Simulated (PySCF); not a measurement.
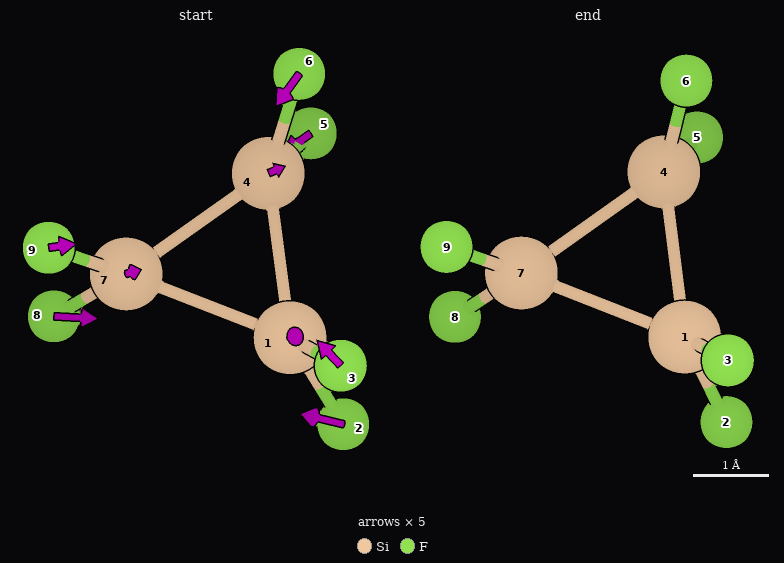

The structure of Si3F6 before (left) and after (right) a relaxation, at one scale. The purple arrows give the displacements, 5 times their true length.

The picture is a ball-and-stick view, seen from a free direction.

The start comes from GFN1-xTB. Its atoms were then displaced at random by about 0.03 Å.

All numbers below come from PBE0-D3(BJ)/def2-SVP geometry optimisation, gas phase (PySCF 2.14.0, density-fitted response routines). 

### Summarise the run.

The atom that moves furthest after the best rigid fit is F2 (0.14 Å). Largest moves by element: F 0.14 Å, Si 0.07 Å. Some distances before and after: Si1–F3 1.730 → 1.614 Å, Si4–F6 1.698 → 1.615 Å, Si7–F9 1.665 → 1.614 Å, Si4–F5 1.661 → 1.614 Å. Among the angles between lasting bonds that change: F2–Si1–F3 98.2° → 107.3°, F5–Si4–F6 99.1° → 107.5°, F2–Si1–Si7 126.1° → 118.3°. The energy falls by 0.535 eV in 10 geometry steps.

The PBE0-D3(BJ)/def2-SVP geometry optimisation behind this (9 atoms in its input) took 4.5 min of wall time on one thread of Intel Xeon at 2.5 GHz, with a peak memory of 0.54 GiB. The host was shared with other jobs, which can slow a run.
